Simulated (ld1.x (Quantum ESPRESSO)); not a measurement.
# Mo, ultrasoft: a sweep of the radius of the model core

One potential is built and tested. Then the radius of the model core is changed, to learn what it costs or gains.

Method: ld1.x (Quantum ESPRESSO) 7.5, BLYP, fully relativistic.

1 further run of the same task is left out (it didn't finish).

### Step 1. The atom and the settings

Typed settings, in words:

```json
{
 "element": "molybdenum (Mo, Z = 42)",
 "type": "ultrasoft",
 "frozen core": "[Kr]",
 "valence charge": "6",
 "reference configuration": "4d5 5s0 5p0 (charge +1)",
 "partial waves": "5s (bound, empty): rcut 2.35, rcutus 3.15 bohr; 5s channel at 3.85 Ry: rcut 2.35, rcutus 3.15 bohr; 5p (bound, empty): rcut 2.55, rcutus 3.10 bohr; 5p channel at 4.6 Ry: rcut 2.55, rcutus 3.10 bohr; 4d (bound): rcut 2.30, rcutus 2.80 bohr; 4d channel at 2.2 Ry: rcut 2.30, rcutus 2.80 bohr",
 "local potential": "all-electron potential smoothed inside 2.10 bohr (lloc = -1)",
 "core correction": "a·sin(br)/r model core inside 1.26 bohr",
 "augmentation charge": "built from norm-conserving waves at rcut, not smoothed further"
}
```

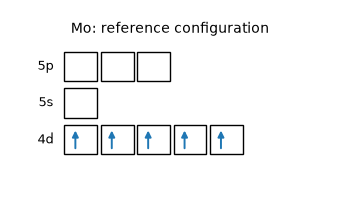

The outer shells as boxes. The arrows follow Hund's rule for the drawing; the calculation itself is spin-unpolarised.

An earlier all-electron run gives the scale for the radii.

All-electron outer shells of the reference configuration (BLYP, scalar-relativistic, ld1.x):

```csv
shell,level (eV),outermost node (bohr),outermost maximum (bohr)
4s,-71.09,0.51,0.99
4p,-45.22,0.52,1.06
4d,-10.37,0.53,1.38
5s,-9.96,1.34,2.82
5p,-6.02,1.53,3.53
```

### Step 2. The first potential

Mo.in reads:

```
 &input
   title='Mo', zed=42., rel=2, dft='BLYP', iswitch=3,
   config='[Kr] 4d5 5s0 5p0', rel_dist='average',
   nld=5, rlderiv=3.40, eminld=-3.0, emaxld=5.0, deld=0.02
 /
 &inputp
   pseudotype=3, tm=.true., lloc=-1, rcloc=2.10,
   nlcc=.true., rcore=1.26,
   file_pseudopw='Mo.UPF', file_wfcaegen='ae.wfc', file_wfcncgen='nc.wfc', file_beta='beta', file_chi='chi', file_wfcusgen='us.wfc'
 /
6
5S  1  0   0.00   0.00  2.35  3.15  0.0
5S  1  0   0.00   3.85  2.35  3.15  0.0
5P  2  1   0.00   0.00  2.55  3.10  0.0
5P  2  1   0.00   4.60  2.55  3.10  0.0
4D  3  2   5.00   0.00  2.30  2.80  0.0
4D  3  2   0.00   2.20  2.30  2.80  0.0
 &test
   configts(1)='4d5 5s0 5p0'
 /
```

Run with:

```
$ ld1.x < Mo.in > Mo.out
```

What the program wrote to Mo.out (without the banner and most projector matrices):

```text
     Program LD1 v.7.5
     --------------------------- All-electron run ----------------------------

     Mo
     dirac relativistic calculation

     atomic number is 42.00
     dft =BLYP   lsd =0 sic =0 latt =0  beta=0.20 tr2=1.0E-14
     Exchange-correlation= BLYP
                           (   1   3   1   3   0   0   0)
     mesh =1229 r(mesh) = 100.71859 a.u. xmin = -7.00 dx = 0.01250
     1 Ry =  13.60569312 eV, c = 137.03599908

     n l j   nl                  e(Ry)          e(Ha)          e(eV)
     Spin orbit split results
     1 0 0.5 1S 1( 2.00)     -1457.0187      -728.5093    -19823.7490
     2 0 0.5 2S 1( 2.00)      -206.1599      -103.0800     -2804.9489
     2 1 0.5 2P 1( 2.00)      -189.7181       -94.8591     -2581.2469
     2 1 1.5 2P 1( 4.00)      -181.8811       -90.9405     -2474.6179
     3 0 0.5 3S 1( 2.00)       -35.4799       -17.7400      -482.7292
     3 1 0.5 3P 1( 2.00)       -29.2249       -14.6124      -397.6247
     3 1 1.5 3P 1( 4.00)       -27.9347       -13.9674      -380.0712
     4 0 0.5 4S 1( 2.00)        -5.2224        -2.6112       -71.0550
     4 1 0.5 4P 1( 2.00)        -3.4479        -1.7240       -46.9113
     4 1 1.5 4P 1( 4.00)        -3.2643        -1.6322       -44.4134
     3 2 1.5 3D 1( 4.00)       -16.8702        -8.4351      -229.5309
     3 2 2.5 3D 1( 6.00)       -16.6259        -8.3130      -226.2075
     4 2 1.5 4D 1( 2.00)        -0.7716        -0.3858       -10.4977
     4 2 2.5 4D 1( 3.00)        -0.7558        -0.3779       -10.2832
     5 0 0.5 5S 1( 0.00)        -0.7319        -0.3659        -9.9576
     5 1 0.5 5P 1( 0.00)        -0.4517        -0.2258        -6.1454
     5 1 1.5 5P 1( 0.00)        -0.4386        -0.2193        -5.9676
     Averaged results
     1 0     1S 1( 2.00)     -1457.0187      -728.5093    -19823.7490
     2 0     2S 1( 2.00)      -206.1599      -103.0800     -2804.9489
     2 1     2P 1( 6.00)      -184.4934       -92.2467     -2510.1609
     3 0     3S 1( 2.00)       -35.4799       -17.7400      -482.7292
     3 1     3P 1( 6.00)       -28.3648       -14.1824      -385.9224
     4 0     4S 1( 2.00)        -5.2224        -2.6112       -71.0550
     4 1     4P 1( 6.00)        -3.3255        -1.6628       -45.2460
     3 2     3D 1(10.00)       -16.7237        -8.3618      -227.5369
     4 2     4D 1( 5.00)        -0.7621        -0.3811       -10.3690
     5 0     5S 1( 0.00)        -0.7319        -0.3659        -9.9576
     5 1     5P 1( 0.00)        -0.4430        -0.2215        -6.0269

     final scf error:  5.4E-15 reached in  36 iterations

     Etot =   -8098.968284 Ry,   -4049.484142 Ha, -110192.077082 eV

     Ekin =    8398.485104 Ry,    4199.242552 Ha,  114267.211027 eV
     Encl =  -19546.665328 Ry,   -9773.332664 Ha, -265945.930032 eV
     Eh   =    3297.376003 Ry,    1648.688002 Ha,   44863.086012 eV
     Exc  =    -248.164063 Ry,    -124.082032 Ha,   -3376.444088 eV

     normalization and overlap integrals

     s(1S/1S) =  1.000000  <r> =   0.0352  <r2> =    0.0017  r(max) =   0.0229
     s(2S/2S) =  1.000000  <r> =   0.1534  <r2> =    0.0278  r(max) =   0.1303
     s(2P/2P) =  1.000000  <r> =   0.1307  <r2> =    0.0210  r(max) =   0.1015
     s(2P/2P) =  1.000000  <r> =   0.1353  <r2> =    0.0223  r(max) =   0.1054
     s(3S/3S) =  1.000000  <r> =   0.4288  <r2> =    0.2108  r(max) =   0.3819
     s(3P/3P) =  1.000000  <r> =   0.4235  <r2> =    0.2090  r(max) =   0.3724
     s(3P/3P) =  1.000000  <r> =   0.4340  <r2> =    0.2193  r(max) =   0.3819
     s(4S/4S) =  1.000000  <r> =   1.1071  <r2> =    1.3911  r(max) =   0.9874
     s(4P/4P) =  1.000000  <r> =   1.2165  <r2> =    1.6999  r(max) =   1.0511
     s(4P/4P) =  1.000000  <r> =   1.2481  <r2> =    1.7899  r(max) =   1.0777
     s(3D/3D) =  1.000000  <r> =   0.4133  <r2> =    0.2056  r(max) =   0.3206
     s(3D/3D) =  1.000000  <r> =   0.4168  <r2> =    0.2090  r(max) =   0.3246
     s(4D/4D) =  1.000000  <r> =   1.8916  <r2> =    4.4002  r(max) =   1.3666
     s(4D/4D) =  1.000000  <r> =   1.9150  <r2> =    4.5127  r(max) =   1.3838
     s(5S/5S) =  1.000000  <r> =   3.2633  <r2> =   12.0677  r(max) =   2.8217
     s(5P/5P) =  1.000000  <r> =   4.1042  <r2> =   19.1890  r(max) =   3.4898
     s(5P/5P) =  1.000000  <r> =   4.1981  <r2> =   20.0622  r(max) =   3.5781

     ------------------------ End of All-electron run ------------------------

     --------------------- Generating US pseudopotential ---------------------

      Generating local potential from pseudized AE potential:
      Matching radius rcloc =   2.1000

      Local pseudo, rcloc= 2.090 Estimated cut-off energy=     5.50 Ry

      Computing core charge for nlcc:

       r > 1.27 : true rho core
       r < 1.27 : rho core = a sin(br)/r    a=   8.97  b=   1.93

      Integrated core pseudo-charge :   9.25

     Fully relativistic calculation: |psi|^2

     Wfc 5S LC norm =  0.99996337 SC norm =  0.00003497 missing  0.00000166

     Wfc 5P LC norm =  0.99997703 SC norm =  0.00002280 missing  0.00000018

     Wfc 5P LC norm =  0.99997791 SC norm =  0.00001897 missing  0.00000312

     Wfc 4D LC norm =  0.99988908 SC norm =  0.00011089 missing  0.00000003

     Wfc 4D LC norm =  0.99989149 SC norm =  0.00010765 missing  0.00000085

      Wfc   5S  rcut= 2.369  Using Troullier-Martins method
      Wfc-us  5S rcutus= 3.118  Estimated cut-off energy=     4.75 Ry

      Wfc   5S  rcut= 2.369  Using Troullier-Martins method
      Wfc-us  5S rcutus= 3.118  Estimated cut-off energy=     5.16 Ry

      Wfc   5P  rcut= 2.553  Using Troullier-Martins method
      Wfc-us  5P rcutus= 3.118  Estimated cut-off energy=     7.50 Ry

      Wfc   5P  rcut= 2.553  Using Troullier-Martins method
      Wfc-us  5P rcutus= 3.118  Estimated cut-off energy=     7.46 Ry

      Wfc   5P  rcut= 2.553  Using Troullier-Martins method
      Wfc-us  5P rcutus= 3.118  Estimated cut-off energy=     8.08 Ry

      Wfc   5P  rcut= 2.553  Using Troullier-Martins method
      Wfc-us  5P rcutus= 3.118  Estimated cut-off energy=     7.86 Ry

      Wfc   4D  rcut= 2.310  Using Troullier-Martins method
      Wfc-us  4D rcutus= 2.822  Estimated cut-off energy=    14.80 Ry

      Wfc   4D  rcut= 2.310  Using Troullier-Martins method
      Wfc-us  4D rcutus= 2.822  Estimated cut-off energy=    14.78 Ry

      Wfc   4D  rcut= 2.310  Using Troullier-Martins method
      Wfc-us  4D rcutus= 2.822  Estimated cut-off energy=    14.77 Ry

      Wfc   4D  rcut= 2.310  Using Troullier-Martins method
      Wfc-us  4D rcutus= 2.822  Estimated cut-off energy=    14.72 Ry

     ------------------- End of pseudopotential generation -------------------

     [... the all-electron block is printed once more ...]


     Computing logarithmic derivative in   3.38245
     Computing logarithmic derivative in   3.38245
     Computing the partial wave expansion
     R is outside the sphere for l=    0 j= 0.50
     R is outside the sphere for l=    0 j= 0.50
     R is outside the sphere for l=    1 j= 0.50
     R is outside the sphere for l=    1 j= 0.50
     R is outside the sphere for l=    1 j= 1.50
     R is outside the sphere for l=    1 j= 1.50
     R is outside the sphere for l=    2 j= 1.50
     R is outside the sphere for l=    2 j= 1.50
     R is outside the sphere for l=    2 j= 2.50
     R is outside the sphere for l=    2 j= 2.50

     ---------------------- Testing the pseudopotential ----------------------

     Mo
     dirac relativistic calculation

     atomic number is 42.00   valence charge is  6.00
     dft =BLYP   lsd =0 sic =0 latt =0  beta=0.20 tr2=1.0E-14
     mesh =1229 r(mesh) = 100.71859 xmin = -7.00 dx = 0.01250

     n l  j  nl             e AE (Ry)       e PS (Ry)    De AE-PS (Ry)
     3 2 1.5 4D   1( 2.00)       -0.77157       -0.77157       -0.00000
     3 2 2.5 4D   1( 3.00)       -0.75580       -0.75580        0.00000
     1 0 0.5 5S   1( 0.00)       -0.73187       -0.73187        0.00000
     2 1 0.5 5P   1( 0.00)       -0.45168       -0.45168       -0.00000
     2 1 1.5 5P   1( 0.00)       -0.43861       -0.43861        0.00000

     eps = 3.4E-18  iter =  4

     Etot =   -8098.968284 Ry,   -4049.484142 Ha, -110192.077082 eV
     Etotps =   -27.194670 Ry,     -13.597335 Ha,    -370.002338 eV

     Ekin =       6.737420 Ry,       3.368710 Ha,      91.667272 eV
     Encl =     -35.869275 Ry,     -17.934637 Ha,    -488.026348 eV
     Ehrt =      11.908012 Ry,       5.954006 Ha,     162.016759 eV
     Ecxc =     -17.310851 Ry,      -8.655425 Ha,    -235.526125 eV
     (Ecc =     -11.881038 Ry,      -5.940519 Ha,    -161.649750 eV)
     Epseu=       7.340023 Ry,       3.670012 Ha,      99.866103 eV

     ---------------------- End of pseudopotential test ----------------------
```

Wall time 1.6 s (1 thread, shared host). This counts the later configuration tests of the new file too.

### Step 3. Testing the new file in other configurations

Mo.test.in reads:

```
 &input
   title='Mo', zed=42., rel=2, dft='BLYP', iswitch=2,
   config='[Kr] 4d5 5s0 5p0', rel_dist='average'
 /
 &test
   file_pseudo='Mo.UPF', nconf=8,
   configts(1)='4d5 5s0 5p0',
   configts(2)='4d5 5s1 5p0',
   configts(3)='4d4 5s0 5p0',
   configts(4)='4d3 5s0 5p0',
   configts(5)='4d4 5s1 5p0',
   configts(6)='4d4 5s1 5p1',
   configts(7)='4d5 5s0.5 5p0',
   configts(8)='4d2 5s0 5p0'
 /
```

Run with:

```
$ ld1.x < Mo.test.in > Mo.test.out
```

Mo.test.out, the pseudopotential blocks, each with the warnings that came before it:

```text
     ---------------------- Testing the pseudopotential ----------------------

     Mo
     dirac relativistic calculation

     atomic number is 42.00   valence charge is  6.00
     dft =BLYP   lsd =0 sic =0 latt =0  beta=0.20 tr2=1.0E-14
     mesh =1229 r(mesh) = 100.71859 xmin = -7.00 dx = 0.01250

     n l  j  nl             e AE (Ry)       e PS (Ry)    De AE-PS (Ry)
     3 2 1.5 4D   1( 2.00)       -0.77157       -0.77157       -0.00000
     3 2 2.5 4D   1( 3.00)       -0.75580       -0.75580        0.00000
     1 0 0.5 5S   1( 0.00)       -0.73187       -0.73187        0.00000
     2 1 0.5 5P   1( 0.00)       -0.45168       -0.45168       -0.00000
     2 1 1.5 5P   1( 0.00)       -0.43861       -0.43861        0.00000

     eps = 3.4E-18  iter =  4

     Etot =   -8098.968284 Ry,   -4049.484142 Ha, -110192.077082 eV
     Etotps =   -27.194670 Ry,     -13.597335 Ha,    -370.002338 eV

     Ekin =       6.737420 Ry,       3.368710 Ha,      91.667272 eV
     Encl =     -35.869275 Ry,     -17.934637 Ha,    -488.026348 eV
     Ehrt =      11.908012 Ry,       5.954006 Ha,     162.016759 eV
     Ecxc =     -17.310851 Ry,      -8.655425 Ha,    -235.526125 eV
     (Ecc =     -11.881038 Ry,      -5.940519 Ha,    -161.649750 eV)
     Epseu=       7.340023 Ry,       3.670012 Ha,      99.866103 eV

     ---------------------- End of pseudopotential test ----------------------

     ---------------------- Testing the pseudopotential ----------------------

     Mo
     [...]
     n l  j  nl             e AE (Ry)       e PS (Ry)    De AE-PS (Ry)
     3 2 1.5 4D   1( 2.00)       -0.27619       -0.27439       -0.00180
     3 2 2.5 4D   1( 3.00)       -0.26122       -0.25941       -0.00181
     1 0 0.5 5S   1( 1.00)       -0.29781       -0.29606       -0.00175
     2 1 0.5 5P   1( 0.00)       -0.07932       -0.07891       -0.00041
     2 1 1.5 5P   1( 0.00)       -0.07258       -0.07231       -0.00027

     eps = 9.6E-15  iter = 24

     Etot =   -8099.478064 Ry,   -4049.739032 Ha, -110199.012998 eV
     Etotps =   -27.703394 Ry,     -13.851697 Ha,    -376.923883 eV
     dEtot_ae =      -0.509780 Ry
     dEtot_ps =      -0.508724 Ry,   Delta E=      -0.001056 Ry

     [...]
     ---------------------- End of pseudopotential test ----------------------

     Warning: n=2, l=1 expected 0 nodes, found 1
     ---------------------- Testing the pseudopotential ----------------------

     Mo
     [...]
     n l  j  nl             e AE (Ry)       e PS (Ry)    De AE-PS (Ry)
     3 2 1.5 4D   1( 1.60)       -1.53616       -1.58614        0.04998  !
     3 2 2.5 4D   1( 2.40)       -1.51782       -1.56697        0.04914  !
     1 0 0.5 5S   1( 0.00)       -1.31551       -1.32186        0.00635  !
     2 1 0.5 5P   1( 0.00)       -0.96148       -1.08756        0.12608  !
     2 1 1.5 5P   1( 0.00)       -0.94033       -0.94033        0.00000

     eps = 6.0E-16  iter =  9

     Etot =   -8097.836269 Ry,   -4048.918135 Ha, -110176.675243 eV
     Etotps =   -26.039672 Ry,     -13.019836 Ha,    -354.287789 eV
     dEtot_ae =       1.132014 Ry
     dEtot_ps =       1.154998 Ry,   Delta E=      -0.022984 Ry

     [...]
     ---------------------- End of pseudopotential test ----------------------

     Warning: n=3, l=2 expected 0 nodes, found 1
     ---------------------- Testing the pseudopotential ----------------------

     Mo
     [...]
     n l  j  nl             e AE (Ry)       e PS (Ry)    De AE-PS (Ry)
     3 2 1.5 4D   1( 1.20)       -2.42332       -2.52356        0.10024  !
     3 2 2.5 4D   1( 1.80)       -2.40229       -2.50087        0.09858  !
     1 0 0.5 5S   1( 0.00)       -1.98116       -1.98754        0.00638  !
     2 1 0.5 5P   1( 0.00)       -1.55941       -1.55941        0.00000
     2 1 1.5 5P   1( 0.00)       -1.52993       -1.52993        0.00000

     eps = 9.8E-15  iter =  8

     Etot =   -8095.877315 Ry,   -4047.938658 Ha, -110150.022310 eV
     Etotps =   -24.004839 Ry,     -12.002419 Ha,    -326.602467 eV
     dEtot_ae =       3.090969 Ry
     dEtot_ps =       3.189832 Ry,   Delta E=      -0.098863 Ry

     [...]
     ---------------------- End of pseudopotential test ----------------------
```

4 tests gave no usable energy difference (4d4 5s1 5p0; 4d4 5s1 5p1; 4d5 5s0.5 5p0; 4d2 5s0 5p0); the test run stopped with "negative rho".

The tests as a table, with energies relative to 4d5 5s0 5p0. A star marks tests that logged a warning.

```tsv
valence configuration	charge	ΔE all-electron (eV)	error AE − PS (meV)
4d5 5s1 5p0	0	-6.936	-14
4d4 5s0 5p0 *	+2	15.402	-313
4d3 5s0 5p0 *	+3	42.055	-1345
```

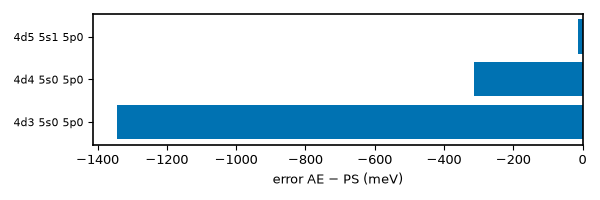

Error of the potential in each test configuration.

### Step 4. Logarithmic derivatives

Taken from the files of the generation run. The phase is arctan(r·u′/u) with u = r·R, unwrapped, with energies in Ry. A pole is an energy at which the radial function vanishes at the test radius. The pseudo phase is shifted by a multiple of π to meet the all-electron one at the reference energy. Levels narrower than the energy grid can be missing from the poles. The last column is the largest difference on the grid between −1 and +1 Ry.

| channel | radius (bohr) | reference (Ry) | poles AE | poles PS | window around the reference with phases within 0.05 rad (Ry) | largest difference near zero (rad) |
| --- | --- | --- | --- | --- | --- | --- |
| s | 3.38 | -0.73 | 0.26 | 0.47 | below 0.7 | 0.058 |
| p1/2 | 3.38 | -0.45 | 1.02 | 0.84, 2.98 | below 1.1 | 0.034 |
| p3/2 | 3.38 | -0.44 | 1.11 | 0.78, 2.68 | below 0.6 | 0.070 |
| d3/2 | 3.38 | -0.77 | -0.62, 2.68 | -0.60 | -0.9 to -0.2 | 1.129 |
| d5/2 | 3.38 | -0.76 | -0.59, 2.71 | -0.58 | -0.9 to -0.2 | 1.073 |

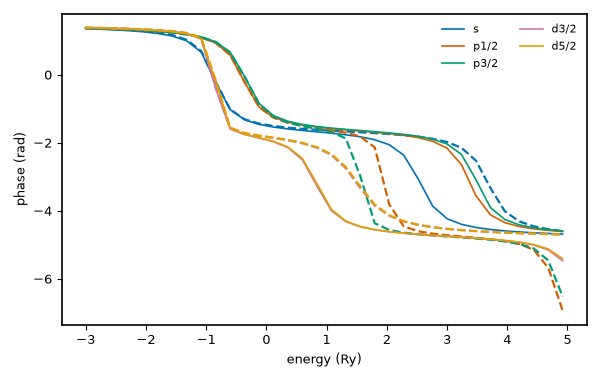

All-electron (solid) and pseudo (dashed) phases against energy.

### Step 5. Plane-wave convergence, by spherical Bessel functions

A separate test, outside the generator: the pseudo-atom's Hamiltonian at the reference potential is diagonalised in spherical Bessel functions j_l(qr) that vanish at 20 bohr, with q² up to the cutoff.

Even at 400 Ry an occupied level stays 594 mRy from its reference, so no cutoffs are read; the levels have long settled, so the basis size isn't the cause: the level found isn't the valence state, or the test fails for this file. The basis also finds an s level at -3.70 Ry, a d3/2 level at -2.22 Ry, a d5/2 level at -2.12 Ry, below the valence levels, which may be a ghost. The ghost test is not conclusive.

[end of part 1 of 2]
